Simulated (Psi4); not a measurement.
# C3H7NSi: single-point calculation

- system: C3H7NSi, SMILES C[SiH](C)C#N
- method: r2SCAN/6-311+G**, RKS (Psi4 1.11)

The geometry comes from this level: PBE0-D4/def2-TZVP.

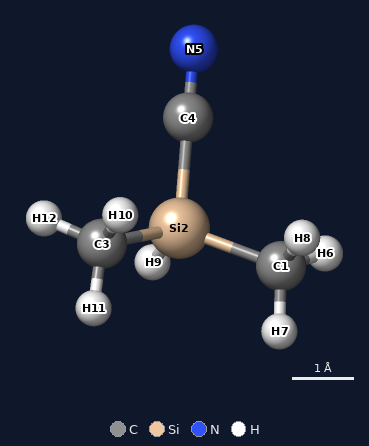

**Figure 1.** The structure as given in the input (ball-and-stick view, seen at a tilt; atoms are numbered from 1 in the order of the input).

Key numbers

- outcome: converged
- total energy: −462.713894 hartree
- basis functions: 160
- HOMO: −8.27 eV
- LUMO: −0.94 eV
- dipole moment: 4.29 D
- hardware: 1 thread of Intel Xeon (Sapphire Rapids), 16 GiB of memory available, shared host
- wall time: 45 s
- peak memory: 1.1 GiB

The input (input.in)
```
memory 1.6 GB

molecule molecule1 {
  0 1
  C     -1.574000    -0.409500    -0.327500
  Si    -0.024600     0.197700     0.504300
  C      1.505800    -0.728400    -0.007000
  C      0.209700     1.980000     0.019500
  N      0.355600     3.077000    -0.301300
  H     -2.437600     0.188700    -0.030400
  H     -1.768300    -1.449400    -0.053100
  H     -1.478200    -0.354800    -1.414200
  H     -0.176500     0.213800     1.980900
  H      1.646700    -0.678600    -1.089000
  H      1.425000    -1.780000     0.279500
  H      2.393700    -0.311700     0.472400
  symmetry c1
}

set {
  basis    6-311+G**
  scf_type df
  guess    gwh
}

e = energy("r2scan")
```

Command:
```bash
psi4 -i input.in -o input.out -n 1
```

What the program printed
```
Psi4 1.11 release

   => Loading Basis Set <=

    Name: 6-311+G**
    Role: ORBITAL
    Keyword: BASIS

         ---------------------------------------------------------
                                   SCF
                              RKS Reference
                        1 Threads,   1525 MiB Core
         ---------------------------------------------------------

  ==> Geometry <==

    Molecular point group: c1
    Full point group: C1

    Geometry (in Angstrom), charge = 0, multiplicity = 1:

       Center              X                  Y                   Z               Mass
    ------------   -----------------  -----------------  -----------------  -----------------
         C           -1.639749197551    -1.050638293866    -0.401080262132    12.000000000000
         SI          -0.090349197551    -0.443438293866     0.430719737868    27.976926534650
         C            1.440050802449    -1.369538293866    -0.080580262132    12.000000000000
         C            0.143950802449     1.338861706134    -0.054080262132    12.000000000000
         N            0.289850802449     2.435861706134    -0.374880262132    14.003074004430
         H           -2.503349197551    -0.452438293866    -0.103980262132     1.007825032230
         H           -1.834049197551    -2.090538293866    -0.126680262132     1.007825032230
         H           -1.543949197551    -0.995938293866    -1.487780262132     1.007825032230
         H           -0.242249197551    -0.427338293866     1.907319737868     1.007825032230
         H            1.580950802449    -1.319738293866    -1.162580262132     1.007825032230
         H            1.359250802449    -2.421138293866     0.205919737868     1.007825032230
         H            2.327950802449    -0.952838293866     0.398819737868     1.007825032230

  Running in c1 symmetry.

  Rotational constants: A =      0.17616  B =      0.09508  C =      0.06953 [cm^-1]
  Rotational constants: A =   5281.11948  B =   2850.41466  C =   2084.35326 [MHz]
  Nuclear repulsion =  203.127526415347944

  Charge       = 0
  Multiplicity = 1
  Electrons    = 46
  Nalpha       = 23
  Nbeta        = 23

  ==> Algorithm <==

  SCF Algorithm Type is DF.
  DIIS enabled.
  MOM disabled.
  Fractional occupation disabled.
  Guess Type is GWH.
  Energy threshold   = 1.00e-06
  Density threshold  = 1.00e-06
  Integral threshold = 1.00e-12

  ==> Primary Basis <==

  Basis Set: 6-311+G**
    Blend: 6-311+G**
    Number of shells: 82
    Number of basis functions: 160
    Number of Cartesian functions: 165
    Spherical Harmonics?: true
    Max angular momentum: 2

  ==> DFT Potential <==

   => LibXC <=

    Version 7.1.2

   => Composite Functional: R2SCAN <=

    r2SCAN Meta-GGA XC Functional  (0.1021/acs.jpclett.0c02405)

    Deriv               =              1
    GGA                 =           TRUE
    Meta                =           TRUE

    Exchange Hybrid     =          FALSE
    MP2 Hybrid          =          FALSE

   => Exchange Functionals <=

    1.0000   XC_MGGA_X_R2SCAN

   => Correlation Functionals <=

    1.0000   XC_MGGA_C_R2SCAN

   => LibXC Density Thresholds  <==

    XC_MGGA_C_R2SCAN:  1.00E-15
    XC_MGGA_X_R2SCAN:  1.00E-11

   => Molecular Quadrature <=

    Radial Scheme          =       TREUTLER
    Pruning Scheme         =           NONE
    Nuclear Scheme         =       TREUTLER

    Blocking Scheme        =         OCTREE
    BS radius alpha        =              1
    Pruning alpha          =              1
    Radial Points          =             75
    Spherical Points       =            302
    Total Points           =         258838
    Total Blocks           =           1962
    Max Points             =            256
    Max Functions          =            159
    Weights Tolerance      =       1.00E-15

   => Loading Basis Set <=

    Name: (6-311+G** AUX)
    Role: JKFIT
    Keyword: DF_BASIS_SCF

  ==> Integral Setup <==

  DFHelper Memory: AOs need 0.152 GiB; user supplied 0.152 GiB.
  SCF_SUBTYPE=INCORE selected. In-core MEM_DF algorithm will be used.
  Using in-core AOs.

  ==> MemDFJK: Density-Fitted J/K Matrices <==

    J tasked:                   Yes
    K tasked:                    No
    wK tasked:                   No
    Memory [MiB]:               155
    Algorithm:                 Core
    Schwarz Cutoff:           1E-12
    Mask sparsity (%):       3.6563
    Fitting Condition:        1E-10

   => Auxiliary Basis Set <=

  Basis Set: (6-311+G** AUX)
    Blend: HEAVY-AUG-CC-PVTZ-JKFIT
    Number of shells: 232
    Number of basis functions: 772
    Number of Cartesian functions: 949
    Spherical Harmonics?: true
    Max angular momentum: 4

  Cached 33.3% of DFT collocation blocks in 0.741 [GiB].

  Minimum eigenvalue in the overlap matrix is 2.3837293041E-04.
  Reciprocal condition number of the overlap matrix is 2.4590025421E-05.
    Using symmetric orthogonalization.

  ==> Pre-Iterations <==

  SCF Guess: Generalized Wolfsberg-Helmholtz applied to core Hamiltonian.

   -------------------------------------------------------
    Irrep   Nso     Nmo     Nalpha   Nbeta   Ndocc  Nsocc
   -------------------------------------------------------
     A        160     160      23      23      23       0
   -------------------------------------------------------
    Total     160     160      23      23      23       0
   -------------------------------------------------------

  ==> Iterations <==

                           Total Energy        Delta E     RMS |[F,P]|

   @DF-RKS iter   1:  -425.82337324336288   -4.25823e+02   3.05079e-01 ADIIS
   @DF-RKS iter   2:  -382.06004284296444    4.37633e+01   4.91411e-02 DIIS/ADIIS
   @DF-RKS iter   3:  -409.07381140818177   -2.70138e+01   6.55152e-02 DIIS/ADIIS
   @DF-RKS iter   4:  -456.59709771165410   -4.75233e+01   2.41031e-02 DIIS/ADIIS
   @DF-RKS iter   5:  -435.20981438651893    2.13873e+01   3.01435e-02 DIIS/ADIIS
   @DF-RKS iter   6:  -461.86719087435398   -2.66574e+01   7.98372e-03 DIIS/ADIIS
   @DF-RKS iter   7:  -457.08447982610767    4.78271e+00   1.53628e-02 DIIS/ADIIS
   @DF-RKS iter   8:  -462.57030094170159   -5.48582e+00   3.37416e-03 DIIS/ADIIS
   @DF-RKS iter   9:  -462.47915474932063    9.11462e-02   4.48444e-03 DIIS/ADIIS
   @DF-RKS iter  10:  -462.71280640976283   -2.33652e-01   2.70674e-04 DIIS/ADIIS
   @DF-RKS iter  11:  -462.71375015254625   -9.43743e-04   1.02432e-04 DIIS/ADIIS
   @DF-RKS iter  12:  -462.71386469414244   -1.14542e-04   4.80731e-05 DIIS
   @DF-RKS iter  13:  -462.71388654822334   -2.18541e-05   2.41707e-05 DIIS
   @DF-RKS iter  14:  -462.71389374201112   -7.19379e-06   4.96767e-06 DIIS
   @DF-RKS iter  15:  -462.71389403371290   -2.91702e-07   1.42961e-06 DIIS
   @DF-RKS iter  16:  -462.71389405786681   -2.41539e-08   1.16997e-07 DIIS
  Energy and wave function converged.

  ==> Post-Iterations <==

   Electrons on quadrature grid:
      Ntotal   =   45.9999794408 ; deviation = -2.056e-05

    Orbital Energies [Eh]
    ---------------------

    Doubly Occupied:

       1A    -65.839284     2A    -14.161301     3A    -10.051766
       4A    -10.037099     5A    -10.037086     6A     -5.224690
       7A     -3.568158     8A     -3.565430     9A     -3.564862
      10A     -0.870829    11A     -0.704168    12A     -0.676842
      13A     -0.538052    14A     -0.426444    15A     -0.408478
      16A     -0.392190    17A     -0.389029    18A     -0.381831
      19A     -0.337548    20A     -0.333718    21A     -0.319791
      22A     -0.305687    23A     -0.303736

    Virtual:

      24A     -0.034626    25A     -0.034050    26A      0.008561
      27A      0.030212    28A      0.033127    29A      0.045461
      30A      0.047920    31A      0.066073    32A      0.075624
      33A      0.082171    34A      0.083338    35A      0.096842
      36A      0.098041    37A      0.107868    38A      0.116271
      39A      0.119412    40A      0.128498    41A      0.131312
      42A      0.147166    43A      0.154878    44A      0.156914
      45A      0.160597    46A      0.180125    47A      0.182033
      48A      0.191519    49A      0.193415    50A      0.249612
      51A      0.255097    52A      0.278276    53A      0.284136
      54A      0.289171    55A      0.298800    56A      0.317194
      57A      0.325996    58A      0.350659    59A      0.375603
      60A      0.385378    61A      0.447039    62A      0.473254
      63A      0.476844    64A      0.510701    65A      0.515431
      66A      0.536350    67A      0.607565    68A      0.611200
      69A      0.617989    70A      0.644000    71A      0.658826
      72A      0.661839    73A      0.672762    74A      0.688006
      75A      0.690853    76A      0.720030    77A      0.745523
      78A      0.760216    79A      0.827069    80A      0.829817
      81A      0.853045    82A      0.885365    83A      0.892895
      84A      0.950820    85A      0.957199    86A      0.968873
      87A      1.034439    88A      1.052781    89A      1.099921
      90A      1.134592    91A      1.162133    92A      1.280110
      93A      1.291127    94A      1.305707    95A      1.348176
      96A      1.351469    97A      1.441468    98A      1.445263
      99A      1.455492   100A      1.469747   101A      1.528446
     102A      1.553507   103A      1.587294   104A      1.590675
     105A      1.614000   106A      1.635038   107A      1.660984
     108A      1.687927   109A      1.729062   110A      1.765700
     111A      1.780811   112A      1.805689   113A      1.810584
     114A      2.013095   115A      2.062417   116A      2.076052
     117A      2.098655   118A      2.104841   119A      2.206228
     120A      2.218450   121A      2.245695   122A      2.274000
     123A      2.451261   124A      2.488043   125A      2.488152
     126A      2.528690   127A      2.533361   128A      2.542185
     129A      2.552838   130A      2.566354   131A      2.582950
     132A      2.641545   133A      2.676054   134A      2.682522
     135A      2.698992   136A      2.795336   137A      2.875444
     138A      2.938767   139A      2.958222   140A      2.971306
     141A      3.116248   142A      3.219877   143A      3.264304
     144A      3.321315   145A      3.805432   146A      3.808757
     147A      3.834848   148A      3.835698   149A      4.038437
     150A      4.039349   151A      4.628103   152A      5.726721
     153A     11.451944   154A     11.502478   155A     11.515978
     156A     23.963594   157A     23.972559   158A     24.058994
     159A     35.880905   160A    141.381706

    Final Occupation by Irrep:
              A
    DOCC [    23 ]
    NA   [    23 ]
    NB   [    23 ]

  @DF-RKS Final Energy:  -462.71389405786681

   => Energetics <=

    Nuclear Repulsion Energy =            203.1275264153479441
    One-Electron Energy =               -1036.7179096501170079
    Two-Electron Energy =                 417.4646251824325418
    DFT Exchange-Correlation Energy =     -46.5881360055302522
    Empirical Dispersion Energy =           0.0000000000000000
    VV10 Nonlocal Energy =                  0.0000000000000000
    Total Energy =                       -462.7138940578668098

Computation Completed

Properties will be evaluated at   0.000000,   0.000000,   0.000000 [a0]

Properties computed using the SCF density matrix

 Multipole Moments:

 ------------------------------------------------------------------------------------
     Multipole            Electronic (a.u.)      Nuclear  (a.u.)        Total (a.u.)
 ------------------------------------------------------------------------------------

 L = 1.  Multiply by 2.5417464519 to convert [e a0] to [Debye]
 Dipole X            :          0.6178700           -0.8047646           -0.1868946
 Dipole Y            :          6.4655311           -8.1351982           -1.6696672
 Dipole Z            :          0.4804553           -0.3354114            0.1450439
 Magnitude           :                                                    1.6863439

 ------------------------------------------------------------------------------------

	total time  =         43 seconds =       0.72 minutes

    Psi4 run time: 0:00:43.28
```

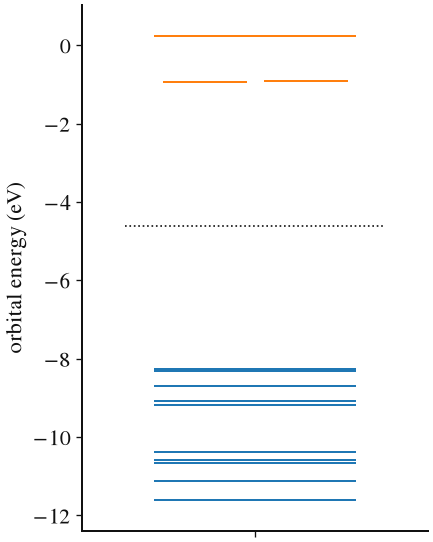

**Figure 2.** Orbital energies near the frontier; the dotted line parts filled from empty levels, and levels within 0.02 eV of each other stand side by side. Highest filled −8.27 eV, lowest empty −0.94 eV, 7.33 eV apart.
